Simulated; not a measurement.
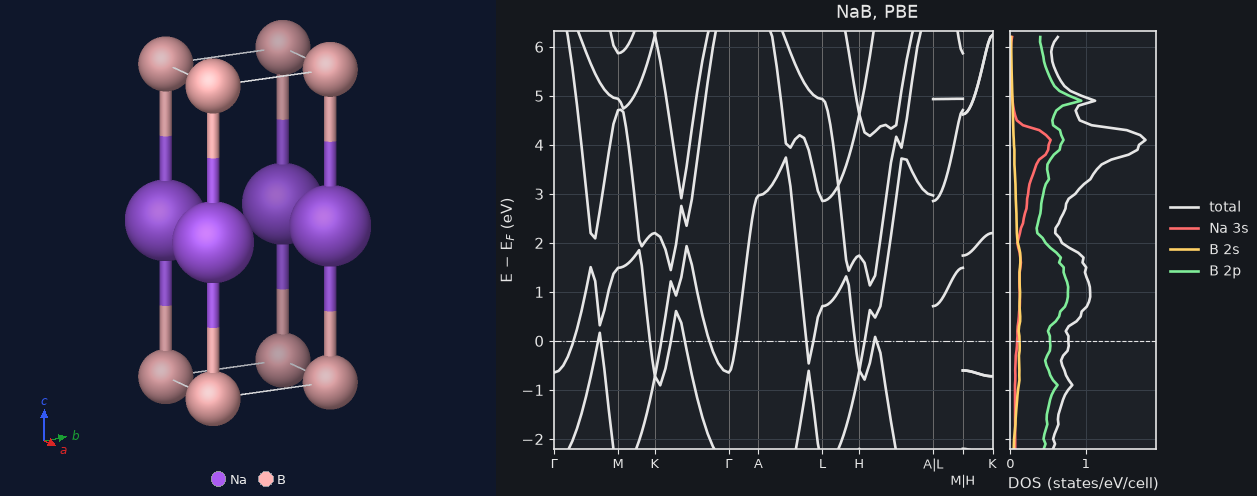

Band structure and density of states, beside the structure. Energies are counted from the Fermi level. The partial curves are projected on Löwdin-orthogonalised atomic shells.

System: NaB, space group P6/mmm, 2 atoms in the cell.

Method: DFT PBE, scalar-relativistic, plane waves, PAW, no spin polarisation, 24×24×12 k mesh.

> Does this material conduct, going by its bands?

A metal: 2 bands cross the Fermi level along this path.

> What carries the states at the Fermi level?

By projected weight, the states within 0.3 eV of the Fermi level are B 2p (70 %), B 2s (15 %) and Na 3s (10 %).

> What is the density of states at the Fermi level?

The density of states at the Fermi level is about 0.76 per eV and cell (mean within 0.25 eV), or 0.38 per atom.

The structure is an invented one, so it need not be a known or stable phase.

The PBE single point behind this (2 atoms in its input) took 26 s of wall time on one thread of Arm Neoverse V1, with a peak memory of 0.43 GiB. The host was shared, and the program was a development build.
